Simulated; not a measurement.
# C$_{3}$H$_{9}$ClSi: molecular dynamics (part 1 of 5)

- system: C$_{3}$H$_{9}$ClSi
- method: UKS PBE0-D4/6-31G

It belongs to a series of runs on one base structure; here: dynamics from the highest image of the converged band. Figures and captions count atoms from 1; the log counts them from 0 in places.

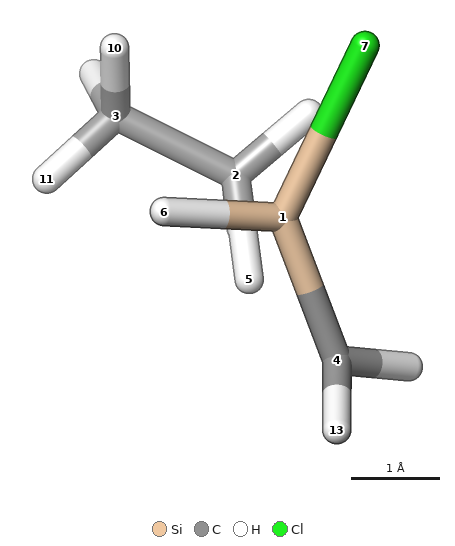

The starting structure (stick view, seen at a tilt; atoms are numbered from 1 in the order of the input).

The input
```yaml
crystal:
  periodic: [false, false, false]
  atoms:
    - { symbol: Si, position_ang: [0.094967, 0.818165, 1.029035] }
    - { symbol: C, position_ang: [-0.247875, -0.218414, -0.878512] }
    - { symbol: C, position_ang: [-0.993953, -1.49937, -0.514402] }
    - { symbol: C, position_ang: [1.776093, 1.274105, 0.626119] }
    - { symbol: H, position_ang: [0.900981, 0.036157, -0.308077] }
    - { symbol: H, position_ang: [-0.082363, -0.324179, 1.974498] }
    - { symbol: Cl, position_ang: [-1.858871, 1.920789, 1.177293] }
    - { symbol: H, position_ang: [0.424992, -0.407727, -1.736004] }
    - { symbol: H, position_ang: [-0.904049, 0.579364, -1.244775] }
    - { symbol: H, position_ang: [-1.825902, -1.299241, 0.168235] }
    - { symbol: H, position_ang: [-0.328922, -2.222105, -0.029304] }
    - { symbol: H, position_ang: [-1.40819, -1.974386, -1.409228] }
    - { symbol: H, position_ang: [2.508346, 1.442001, 1.413735] }
    - { symbol: H, position_ang: [1.944748, 1.874839, -0.26871] }
magnetization:
  spin_polarized: true
basis:
  gaussian: { orbitals: "6-31G" }
hamiltonian:
  xc: pbe0
  dispersion: d4
md:
  timestep: 0.5
  n_steps: 200
  ensemble: nve
  temperature: 100.0
  initial_velocities: maxwell_boltzmann
  seed: 10717
```

Run on 2 threads of Intel Xeon (Granite Rapids), 16 GiB of memory available, shared host.

Run as:
```bash
dft run input.yaml --threads 2 --pin off --max-ram 3072MiB --backend cpu --events-out ev --progress --plain --runs-dir out
```

The program's output
```
Engine: dft, x86_64-unknown-linux-gnu
Functional definition: PBE0
  parameter a = 0.25
  parameter kappa = 0.804
  parameter beta = 0.06672455060314922
  exchange = (1 - a)*pbe_x(kappa = kappa, mu = beta*pi^2/3) + a*exact_x
  correlation = pbe_c(beta = beta)
1015 factors; integrals over basis functions are off by at most 1.9e-4 eV
mean field evaluation 1: about -23633.0976 eV, gradient 3.9e1 eV
mean field evaluation 2: about -23623.0046 eV, gradient 5.2e1 eV
mean field evaluation 4: about -23641.1031 eV, gradient 2.7e0 eV
mean field evaluation 8: about -23641.1389 eV, gradient 6.5e-2 eV
mean field evaluation 16: about -23641.1389 eV, gradient 8.0e-6 eV
mean field -23641.13891377 eV, -868.7958305414 hartree, gradient 8.0e-6 eV, S^2 0.000000; 0 other end points of the search recorded, 0 dependent functions left out
the calculation of the forces begins
reference -23641.13893720 eV, -868.7958314025 hartree; 29, 29 occupied and 42, 42 virtual orbitals, 1015 factors
md step     0: t =     0.00 fs  T =   100.0 K  F+E_penalty+E_count = -23641.41210202 eV  E_kin = 0.155112 eV  conserved = -23641.25699002 eV  (30 SCF iters)
these checks for a lower state are left out or cut short: starts, cluster_reference, orbital_swaps, neighbouring_geometries, increment
1015 factors; integrals over basis functions are off by at most 1.9e-4 eV
mean field -23641.13601751 eV, -868.7957241061 hartree, gradient 2.1e-5 eV, S^2 0.000000; 0 other end points of the search recorded, 0 dependent functions left out
the calculation of the forces begins
reference -23641.13604094 eV, -868.7957249668 hartree; 29, 29 occupied and 42, 42 virtual orbitals, 1015 factors
md step     1: t =     0.50 fs  T =    98.2 K  F+E_penalty+E_count = -23641.40929129 eV  E_kin = 0.152332 eV  conserved = -23641.25695967 eV  (27 SCF iters)
[... from here on the SCF iterations and repeated set-up lines of each step are left out, up to the last step ...]
md step     2: t =     1.00 fs  T =    93.1 K  F+E_penalty+E_count = -23641.40120953 eV  E_kin = 0.144343 eV  conserved = -23641.25686690 eV  (27 SCF iters)
md step     3: t =     1.50 fs  T =    85.5 K  F+E_penalty+E_count = -23641.38932014 eV  E_kin = 0.132582 eV  conserved = -23641.25673774 eV  (27 SCF iters)
md step     4: t =     2.00 fs  T =    76.7 K  F+E_penalty+E_count = -23641.37565261 eV  E_kin = 0.119042 eV  conserved = -23641.25661031 eV  (27 SCF iters)
md step     5: t =     2.50 fs  T =    68.1 K  F+E_penalty+E_count = -23641.36220247 eV  E_kin = 0.105680 eV  conserved = -23641.25652204 eV  (27 SCF iters)
md step     6: t =     3.00 fs  T =    60.5 K  F+E_penalty+E_count = -23641.35035741 eV  E_kin = 0.093865 eV  conserved = -23641.25649290 eV  (29 SCF iters)
md step     7: t =     3.50 fs  T =    54.2 K  F+E_penalty+E_count = -23641.34058785 eV  E_kin = 0.084070 eV  conserved = -23641.25651812 eV  (28 SCF iters)
md step     8: t =     4.00 fs  T =    49.0 K  F+E_penalty+E_count = -23641.33251816 eV  E_kin = 0.075946 eV  conserved = -23641.25657171 eV  (28 SCF iters)
md step     9: t =     4.50 fs  T =    44.3 K  F+E_penalty+E_count = -23641.32532063 eV  E_kin = 0.068700 eV  conserved = -23641.25662032 eV  (27 SCF iters)
md step    10: t =     5.00 fs  T =    39.7 K  F+E_penalty+E_count = -23641.31823150 eV  E_kin = 0.061594 eV  conserved = -23641.25663781 eV  (27 SCF iters)
md step    11: t =     5.50 fs  T =    35.0 K  F+E_penalty+E_count = -23641.31096567 eV  E_kin = 0.054352 eV  conserved = -23641.25661335 eV  (28 SCF iters)
md step    12: t =     6.00 fs  T =    30.5 K  F+E_penalty+E_count = -23641.30388898 eV  E_kin = 0.047335 eV  conserved = -23641.25655397 eV  (28 SCF iters)
md step    13: t =     6.50 fs  T =    26.7 K  F+E_penalty+E_count = -23641.29791658 eV  E_kin = 0.041437 eV  conserved = -23641.25647940 eV  (27 SCF iters)
md step    14: t =     7.00 fs  T =    24.4 K  F+E_penalty+E_count = -23641.29420647 eV  E_kin = 0.037791 eV  conserved = -23641.25641512 eV  (26 SCF iters)
md step    15: t =     7.50 fs  T =    24.1 K  F+E_penalty+E_count = -23641.29376153 eV  E_kin = 0.037378 eV  conserved = -23641.25638394 eV  (27 SCF iters)
md step    16: t =     8.00 fs  T =    26.2 K  F+E_penalty+E_count = -23641.29706656 eV  E_kin = 0.040666 eV  conserved = -23641.25640008 eV  (27 SCF iters)
md step    17: t =     8.50 fs  T =    30.6 K  F+E_penalty+E_count = -23641.30386410 eV  E_kin = 0.047400 eV  conserved = -23641.25646452 eV  (27 SCF iters)
md step    18: t =     9.00 fs  T =    36.5 K  F+E_penalty+E_count = -23641.31313925 eV  E_kin = 0.056575 eV  conserved = -23641.25656416 eV  (27 SCF iters)
md step    19: t =     9.50 fs  T =    43.0 K  F+E_penalty+E_count = -23641.32332821 eV  E_kin = 0.066654 eV  conserved = -23641.25667452 eV  (28 SCF iters)
md step    20: t =    10.00 fs  T =    49.0 K  F+E_penalty+E_count = -23641.33270631 eV  E_kin = 0.075941 eV  conserved = -23641.25676572 eV  (28 SCF iters)
md step    21: t =    10.50 fs  T =    53.5 K  F+E_penalty+E_count = -23641.33985660 eV  E_kin = 0.083045 eV  conserved = -23641.25681129 eV  (32 SCF iters)
md step    22: t =    11.00 fs  T =    56.3 K  F+E_penalty+E_count = -23641.34408243 eV  E_kin = 0.087285 eV  conserved = -23641.25679708 eV  (27 SCF iters)
md step    23: t =    11.50 fs  T =    57.3 K  F+E_penalty+E_count = -23641.34562360 eV  E_kin = 0.088896 eV  conserved = -23641.25672764 eV  (27 SCF iters)
md step    24: t =    12.00 fs  T =    57.3 K  F+E_penalty+E_count = -23641.34557803 eV  E_kin = 0.088951 eV  conserved = -23641.25662710 eV  (28 SCF iters)
md step    25: t =    12.50 fs  T =    57.4 K  F+E_penalty+E_count = -23641.34552113 eV  E_kin = 0.088989 eV  conserved = -23641.25653185 eV  (27 SCF iters)
md step    26: t =    13.00 fs  T =    58.3 K  F+E_penalty+E_count = -23641.34693956 eV  E_kin = 0.090463 eV  conserved = -23641.25647667 eV  (27 SCF iters)
md step    27: t =    13.50 fs  T =    60.7 K  F+E_penalty+E_count = -23641.35069429 eV  E_kin = 0.094215 eV  conserved = -23641.25647974 eV  (26 SCF iters)
md step    28: t =    14.00 fs  T =    64.6 K  F+E_penalty+E_count = -23641.35673899 eV  E_kin = 0.100204 eV  conserved = -23641.25653505 eV  (27 SCF iters)
md step    29: t =    14.50 fs  T =    69.4 K  F+E_penalty+E_count = -23641.36421320 eV  E_kin = 0.107598 eV  conserved = -23641.25661508 eV  (27 SCF iters)
md step    30: t =    15.00 fs  T =    74.3 K  F+E_penalty+E_count = -23641.37186469 eV  E_kin = 0.115182 eV  conserved = -23641.25668292 eV  (29 SCF iters)
md step    31: t =    15.50 fs  T =    78.6 K  F+E_penalty+E_count = -23641.37861965 eV  E_kin = 0.121913 eV  conserved = -23641.25670669 eV  (29 SCF iters)
md step    32: t =    16.00 fs  T =    82.1 K  F+E_penalty+E_count = -23641.38408508 eV  E_kin = 0.127417 eV  conserved = -23641.25666848 eV  (28 SCF iters)
md step    33: t =    16.50 fs  T =    85.3 K  F+E_penalty+E_count = -23641.38883652 eV  E_kin = 0.132270 eV  conserved = -23641.25656637 eV  (28 SCF iters)
md step    34: t =    17.00 fs  T =    89.0 K  F+E_penalty+E_count = -23641.39445249 eV  E_kin = 0.138040 eV  conserved = -23641.25641221 eV  (29 SCF iters)
md step    35: t =    17.50 fs  T =    94.8 K  F+E_penalty+E_count = -23641.40334328 eV  E_kin = 0.147121 eV  conserved = -23641.25622236 eV  (28 SCF iters)
md step    36: t =    18.00 fs  T =   104.7 K  F+E_penalty+E_count = -23641.41848972 eV  E_kin = 0.162478 eV  conserved = -23641.25601168 eV  (29 SCF iters)
md step    37: t =    18.50 fs  T =   120.8 K  F+E_penalty+E_count = -23641.44321033 eV  E_kin = 0.187424 eV  conserved = -23641.25578654 eV  (29 SCF iters)
md step    38: t =    19.00 fs  T =   145.4 K  F+E_penalty+E_count = -23641.48106982 eV  E_kin = 0.225530 eV  conserved = -23641.25553992 eV  (29 SCF iters)
md step    39: t =    19.50 fs  T =   181.0 K  F+E_penalty+E_count = -23641.53600174 eV  E_kin = 0.280749 eV  conserved = -23641.25525321 eV  (28 SCF iters)
md step    40: t =    20.00 fs  T =   230.6 K  F+E_penalty+E_count = -23641.61263442 eV  E_kin = 0.357730 eV  conserved = -23641.25490396 eV  (27 SCF iters)
md step    41: t =    20.50 fs  T =   298.0 K  F+E_penalty+E_count = -23641.71670298 eV  E_kin = 0.462231 eV  conserved = -23641.25447207 eV  (28 SCF iters, 3 dispersion substeps)
md step    42: t =    21.00 fs  T =   387.7 K  F+E_penalty+E_count = -23641.85532491 eV  E_kin = 0.601346 eV  conserved = -23641.25397929 eV  (27 SCF iters, 3 dispersion substeps)
md step    43: t =    21.50 fs  T =   504.9 K  F+E_penalty+E_count = -23642.03675577 eV  E_kin = 0.783221 eV  conserved = -23641.25353440 eV  (28 SCF iters, 3 dispersion substeps)
md step    44: t =    22.00 fs  T =   654.5 K  F+E_penalty+E_count = -23642.26865769 eV  E_kin = 1.015267 eV  conserved = -23641.25339108 eV  (27 SCF iters, 3 dispersion substeps)
md step    45: t =    22.50 fs  T =   839.0 K  F+E_penalty+E_count = -23642.55535095 eV  E_kin = 1.301436 eV  conserved = -23641.25391524 eV  (29 SCF iters, 3 dispersion substeps)
md step    46: t =    23.00 fs  T =  1056.5 K  F+E_penalty+E_count = -23642.89442874 eV  E_kin = 1.638686 eV  conserved = -23641.25574252 eV  (26 SCF iters, 3 dispersion substeps)
md step    47: t =    23.50 fs  T =  1292.5 K  F+E_penalty+E_count = -23643.26421112 eV  E_kin = 2.004808 eV  conserved = -23641.25940350 eV  (26 SCF iters, 3 dispersion substeps)
md step    48: t =    24.00 fs  T =  1516.7 K  F+E_penalty+E_count = -23643.61718294 eV  E_kin = 2.352571 eV  conserved = -23641.26461228 eV  (26 SCF iters, 3 dispersion substeps)
md step    49: t =    24.50 fs  T =  1687.7 K  F+E_penalty+E_count = -23643.88692250 eV  E_kin = 2.617781 eV  conserved = -23641.26914190 eV  (26 SCF iters, 3 dispersion substeps)
md step    50: t =    25.00 fs  T =  1774.3 K  F+E_penalty+E_count = -23644.02060588 eV  E_kin = 2.752151 eV  conserved = -23641.26845528 eV  (27 SCF iters, 3 dispersion substeps)
md step    51: t =    25.50 fs  T =  1791.1 K  F+E_penalty+E_count = -23644.03839868 eV  E_kin = 2.778159 eV  conserved = -23641.26024004 eV  (28 SCF iters, 3 dispersion substeps)
md step    52: t =    26.00 fs  T =  1806.4 K  F+E_penalty+E_count = -23644.05442261 eV  E_kin = 2.802020 eV  conserved = -23641.25240269 eV  (28 SCF iters, 3 dispersion substeps)
md step    53: t =    26.50 fs  T =  1878.9 K  F+E_penalty+E_count = -23644.17002134 eV  E_kin = 2.914383 eV  conserved = -23641.25563819 eV  (26 SCF iters, 3 dispersion substeps)
md step    54: t =    27.00 fs  T =  1985.2 K  F+E_penalty+E_count = -23644.34443589 eV  E_kin = 3.079326 eV  conserved = -23641.26510943 eV  (25 SCF iters, 3 dispersion substeps)
md step    55: t =    27.50 fs  T =  2051.5 K  F+E_penalty+E_count = -23644.45170823 eV  E_kin = 3.182108 eV  conserved = -23641.26960022 eV  (26 SCF iters, 3 dispersion substeps)
md step    56: t =    28.00 fs  T =  2034.0 K  F+E_penalty+E_count = -23644.42265092 eV  E_kin = 3.155014 eV  conserved = -23641.26763701 eV  (26 SCF iters, 3 dispersion substeps)
md step    57: t =    28.50 fs  T =  1941.7 K  F+E_penalty+E_count = -23644.27515250 eV  E_kin = 3.011775 eV  conserved = -23641.26337792 eV  (26 SCF iters, 3 dispersion substeps)
md step    58: t =    29.00 fs  T =  1807.8 K  F+E_penalty+E_count = -23644.06392961 eV  E_kin = 2.804169 eV  conserved = -23641.25976096 eV  (26 SCF iters, 3 dispersion substeps)
md step    59: t =    29.50 fs  T =  1664.4 K  F+E_penalty+E_count = -23643.83922741 eV  E_kin = 2.581693 eV  conserved = -23641.25753435 eV  (26 SCF iters, 3 dispersion substeps)
md step    60: t =    30.00 fs  T =  1532.4 K  F+E_penalty+E_count = -23643.63331631 eV  E_kin = 2.376860 eV  conserved = -23641.25645621 eV  (26 SCF iters, 3 dispersion substeps)
md step    61: t =    30.50 fs  T =  1421.2 K  F+E_penalty+E_count = -23643.46058976 eV  E_kin = 2.204527 eV  conserved = -23641.25606232 eV  (29 SCF iters, 3 dispersion substeps)
md step    62: t =    31.00 fs  T =  1334.2 K  F+E_penalty+E_count = -23643.32548798 eV  E_kin = 2.069528 eV  conserved = -23641.25595949 eV  (29 SCF iters, 3 dispersion substeps)
md step    63: t =    31.50 fs  T =  1272.3 K  F+E_penalty+E_count = -23643.22942427 eV  E_kin = 1.973495 eV  conserved = -23641.25592961 eV  (29 SCF iters, 3 dispersion substeps)
md step    64: t =    32.00 fs  T =  1236.4 K  F+E_penalty+E_count = -23643.17379063 eV  E_kin = 1.917873 eV  conserved = -23641.25591783 eV  (29 SCF iters, 3 dispersion substeps)
md step    65: t =    32.50 fs  T =  1227.3 K  F+E_penalty+E_count = -23643.15949189 eV  E_kin = 1.903630 eV  conserved = -23641.25586153 eV  (30 SCF iters, 3 dispersion substeps)
md step    66: t =    33.00 fs  T =  1245.6 K  F+E_penalty+E_count = -23643.18775853 eV  E_kin = 1.932002 eV  conserved = -23641.25575638 eV  (28 SCF iters, 3 dispersion substeps)
md step    67: t =    33.50 fs  T =  1292.4 K  F+E_penalty+E_count = -23643.26026177 eV  E_kin = 2.004593 eV  conserved = -23641.25566842 eV  (29 SCF iters, 3 dispersion substeps)
md step    68: t =    34.00 fs  T =  1368.2 K  F+E_penalty+E_count = -23643.37792518 eV  E_kin = 2.122196 eV  conserved = -23641.25572934 eV  (29 SCF iters, 3 dispersion substeps)
md step    69: t =    34.50 fs  T =  1472.2 K  F+E_penalty+E_count = -23643.53965384 eV  E_kin = 2.283536 eV  conserved = -23641.25611746 eV  (29 SCF iters, 3 dispersion substeps)
md step    70: t =    35.00 fs  T =  1601.3 K  F+E_penalty+E_count = -23643.74112348 eV  E_kin = 2.483859 eV  conserved = -23641.25726456 eV  (27 SCF iters, 3 dispersion substeps)
md step    71: t =    35.50 fs  T =  1745.2 K  F+E_penalty+E_count = -23643.96685113 eV  E_kin = 2.707035 eV  conserved = -23641.25981626 eV  (27 SCF iters, 3 dispersion substeps)
md step    72: t =    36.00 fs  T =  1880.0 K  F+E_penalty+E_count = -23644.18095145 eV  E_kin = 2.916180 eV  conserved = -23641.26477096 eV  (28 SCF iters, 3 dispersion substeps)
md step    73: t =    36.50 fs  T =  1960.8 K  F+E_penalty+E_count = -23644.31410828 eV  E_kin = 3.041392 eV  conserved = -23641.27271615 eV  (28 SCF iters, 3 dispersion substeps)
md step    74: t =    37.00 fs  T =  1922.0 K  F+E_penalty+E_count = -23644.26287038 eV  E_kin = 2.981277 eV  conserved = -23641.28159303 eV  (28 SCF iters, 3 dispersion substeps)
md step    75: t =    37.50 fs  T =  1708.2 K  F+E_penalty+E_count = -23643.93194457 eV  E_kin = 2.649637 eV  conserved = -23641.28230747 eV  (28 SCF iters, 3 dispersion substeps)
md step    76: t =    38.00 fs  T =  1359.4 K  F+E_penalty+E_count = -23643.37114964 eV  E_kin = 2.108625 eV  conserved = -23641.26252455 eV  (28 SCF iters, 3 dispersion substeps)
md step    77: t =    38.50 fs  T =  1081.7 K  F+E_penalty+E_count = -23642.91387344 eV  E_kin = 1.677774 eV  conserved = -23641.23609929 eV  (27 SCF iters, 3 dispersion substeps)
md step    78: t =    39.00 fs  T =  1092.0 K  F+E_penalty+E_count = -23642.93635483 eV  E_kin = 1.693766 eV  conserved = -23641.24258860 eV  (28 SCF iters, 3 dispersion substeps)
md step    79: t =    39.50 fs  T =  1340.1 K  F+E_penalty+E_count = -23643.34958137 eV  E_kin = 2.078644 eV  conserved = -23641.27093719 eV  (28 SCF iters, 3 dispersion substeps)
md step    80: t =    40.00 fs  T =  1580.6 K  F+E_penalty+E_count = -23643.73500847 eV  E_kin = 2.451670 eV  conserved = -23641.28333819 eV  (28 SCF iters, 3 dispersion substeps)
md step    81: t =    40.50 fs  T =  1661.0 K  F+E_penalty+E_count = -23643.85474365 eV  E_kin = 2.576368 eV  conserved = -23641.27837568 eV  (28 SCF iters, 3 dispersion substeps)
md step    82: t =    41.00 fs  T =  1585.8 K  F+E_penalty+E_count = -23643.72890493 eV  E_kin = 2.459766 eV  conserved = -23641.26913866 eV  (27 SCF iters, 3 dispersion substeps)
md step    83: t =    41.50 fs  T =  1422.2 K  F+E_penalty+E_count = -23643.46793815 eV  E_kin = 2.205950 eV  conserved = -23641.26198820 eV  (28 SCF iters, 3 dispersion substeps)
md step    84: t =    42.00 fs  T =  1232.2 K  F+E_penalty+E_count = -23643.16901087 eV  E_kin = 1.911270 eV  conserved = -23641.25774117 eV  (28 SCF iters, 3 dispersion substeps)
md step    85: t =    42.50 fs  T =  1055.1 K  F+E_penalty+E_count = -23642.89220859 eV  E_kin = 1.636648 eV  conserved = -23641.25556073 eV  (29 SCF iters, 3 dispersion substeps)
md step    86: t =    43.00 fs  T =   912.2 K  F+E_penalty+E_count = -23642.66962726 eV  E_kin = 1.414948 eV  conserved = -23641.25467877 eV  (28 SCF iters, 3 dispersion substeps)
md step    87: t =    43.50 fs  T =   812.5 K  F+E_penalty+E_count = -23642.51473982 eV  E_kin = 1.260246 eV  conserved = -23641.25449352 eV  (29 SCF iters, 3 dispersion substeps)
md step    88: t =    44.00 fs  T =   757.4 K  F+E_penalty+E_count = -23642.42946265 eV  E_kin = 1.174882 eV  conserved = -23641.25458020 eV  (29 SCF iters, 3 dispersion substeps)
md step    89: t =    44.50 fs  T =   746.5 K  F+E_penalty+E_count = -23642.41268603 eV  E_kin = 1.157944 eV  conserved = -23641.25474187 eV  (29 SCF iters, 3 dispersion substeps)
md step    90: t =    45.00 fs  T =   778.3 K  F+E_penalty+E_count = -23642.46211022 eV  E_kin = 1.207221 eV  conserved = -23641.25488964 eV  (29 SCF iters, 3 dispersion substeps)
md step    91: t =    45.50 fs  T =   851.0 K  F+E_penalty+E_count = -23642.57512409 eV  E_kin = 1.320077 eV  conserved = -23641.25504677 eV  (28 SCF iters, 3 dispersion substeps)
md step    92: t =    46.00 fs  T =   962.7 K  F+E_penalty+E_count = -23642.74860578 eV  E_kin = 1.493297 eV  conserved = -23641.25530862 eV  (29 SCF iters, 3 dispersion substeps)
md step    93: t =    46.50 fs  T =  1110.6 K  F+E_penalty+E_count = -23642.97841687 eV  E_kin = 1.722602 eV  conserved = -23641.25581511 eV  (29 SCF iters, 3 dispersion substeps)
md step    94: t =    47.00 fs  T =  1290.1 K  F+E_penalty+E_count = -23643.25794019 eV  E_kin = 2.001033 eV  conserved = -23641.25690769 eV  (28 SCF iters, 3 dispersion substeps)
md step    95: t =    47.50 fs  T =  1490.3 K  F+E_penalty+E_count = -23643.57059833 eV  E_kin = 2.311562 eV  conserved = -23641.25903585 eV  (28 SCF iters, 3 dispersion substeps)
md step    96: t =    48.00 fs  T =  1690.7 K  F+E_penalty+E_count = -23643.88527360 eV  E_kin = 2.622553 eV  conserved = -23641.26272064 eV  (28 SCF iters, 3 dispersion substeps)
md step    97: t =    48.50 fs  T =  1858.2 K  F+E_penalty+E_count = -23644.15060157 eV  E_kin = 2.882304 eV  conserved = -23641.26829797 eV  (28 SCF iters, 3 dispersion substeps)
md step    98: t =    49.00 fs  T =  1945.2 K  F+E_penalty+E_count = -23644.29177361 eV  E_kin = 3.017306 eV  conserved = -23641.27446719 eV  (28 SCF iters, 3 dispersion substeps)
md step    99: t =    49.50 fs  T =  1908.1 K  F+E_penalty+E_count = -23644.23585613 eV  E_kin = 2.959700 eV  conserved = -23641.27615566 eV  (27 SCF iters, 3 dispersion substeps)
md step   100: t =    50.00 fs  T =  1754.5 K  F+E_penalty+E_count = -23643.98764622 eV  E_kin = 2.721494 eV  conserved = -23641.26615195 eV  (28 SCF iters, 3 dispersion substeps)
md step   101: t =    50.50 fs  T =  1591.0 K  F+E_penalty+E_count = -23643.71642423 eV  E_kin = 2.467773 eV  conserved = -23641.24865081 eV  (28 SCF iters, 3 dispersion substeps)
md step   102: t =    51.00 fs  T =  1565.5 K  F+E_penalty+E_count = -23643.67332155 eV  E_kin = 2.428298 eV  conserved = -23641.24502348 eV  (27 SCF iters, 3 dispersion substeps)
md step   103: t =    51.50 fs  T =  1707.9 K  F+E_penalty+E_count = -23643.90894470 eV  E_kin = 2.649176 eV  conserved = -23641.25976863 eV  (28 SCF iters, 3 dispersion substeps)
md step   104: t =    52.00 fs  T =  1898.0 K  F+E_penalty+E_count = -23644.21618051 eV  E_kin = 2.944040 eV  conserved = -23641.27214074 eV  (28 SCF iters, 3 dispersion substeps)
md step   105: t =    52.50 fs  T =  2013.5 K  F+E_penalty+E_count = -23644.39615681 eV  E_kin = 3.123231 eV  conserved = -23641.27292612 eV  (27 SCF iters, 3 dispersion substeps)
```

Run time: the PBE0-D4/6-31G dynamics run behind this (14 atoms in its input) took 7.2 min (wall time) on 2 threads of Intel Xeon 6975P-C (Granite Rapids). The machine was shared, and the program was a development build.
